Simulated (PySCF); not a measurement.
# C₄H₁₂O₂Si₂: what the fields show

Input

```
{"job": {"kind": "nmr", "xc": "PBE0", "basis": "pcSseg-1"}, "charge": 0, "multiplicity": 1}
Si     2.718558    -0.463218     0.790263
O      1.362204     0.487171     0.515426
C      0.715718     0.514060    -0.727591
C     -0.370697     1.582862    -0.679392
Si    -1.787484     1.046433     0.446656
C     -1.990786    -0.763824    -0.048540
C     -0.619594    -1.419009    -0.188713
O      0.249808    -0.756002    -1.090206
H      2.355286    -1.887532     1.053481
H      3.380660     0.105900     1.994903
H      3.628534    -0.390784    -0.393230
H      1.447291     0.754879    -1.521638
H     -0.774826     1.710720    -1.696905
H      0.081217     2.539878    -0.378296
H     -3.023312     1.844386     0.174815
H     -1.449934     1.180944     1.895925
H     -2.599850    -1.328542     0.675683
H     -2.520981    -0.801012    -1.015758
H     -0.710610    -2.439091    -0.591030
H     -0.141890    -1.504913     0.804344
```

Run with:

```sh
OMP_NUM_THREADS=1 python probes_run.py task.json out
```

Geometry: PBE0-D3(BJ)/def2-SVP.

Level of theory: PySCF 2.14.0, PBE0/pcSseg-1, SCF density, gas phase, non-relativistic.

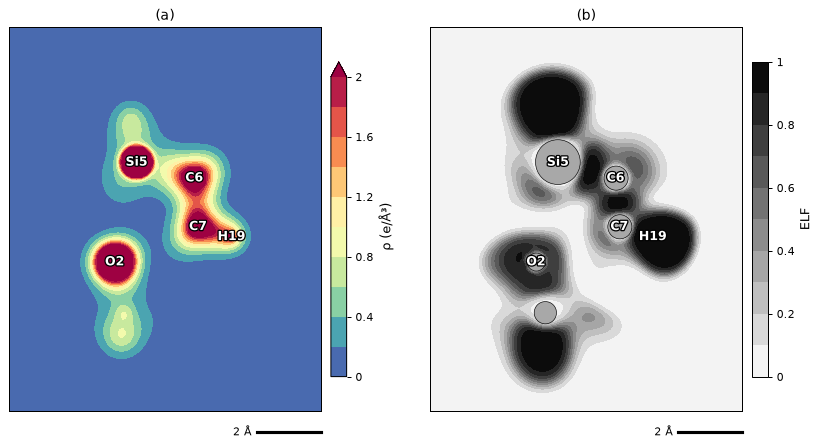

Figure 1. (a) electron density; (b) electron localisation function on the plane of atoms Si5, C6 and C7. Grey discs cover the atomic cores in the ELF map.

> Read the bonding off the picture.

- The plane passes through O, Si, C and H nuclei.
- C–C (1.53 Å): the density is about 1.6 e/Å³ at the midpoint; the ELF peaks at about 0.95 between the atoms; a shared electron pair.
- C–Si (1.89 Å): ρ at the midpoint is about 0.94 e/Å³; the ELF peaks at about 0.95 between the atoms; a covalent bond.
- C–H (1.10 Å): ρ at the midpoint is about 2 e/Å³; the ELF climbs to about 1 towards the hydrogen, as it does in any bond to H; an ordinary covalent bond to hydrogen.
- The ELF also peaks beside O2, away from the bonds: lone-pair regions.

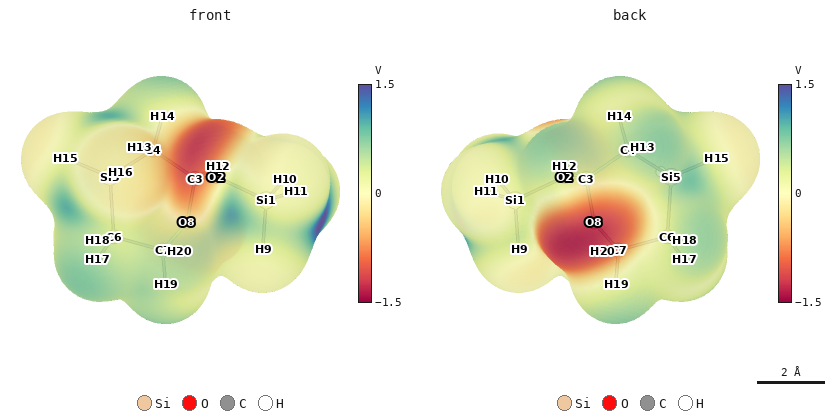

Figure 2. The molecular electrostatic potential painted on the density surface at 0.002 e/bohr³, seen from the front and from behind; the colour scale runs from red (negative) to blue (positive).

> Describe the electrostatic potential map.

The most negative region (about −1.4 V) lies over O8, the most positive (about +1.4 V) over Si1. O8 is a likely acceptor of a hydrogen bond.

> How polar is the molecule by this calculation?

Its dipole moment is 0.36 D.

Time and hardware: the PBE0/pcSseg-1 NMR shielding run behind this (20 atoms in its input) took 84 s on one thread of Arm Neoverse N1, with a peak memory of 0.98 GiB. The host was shared, so the time is rough.
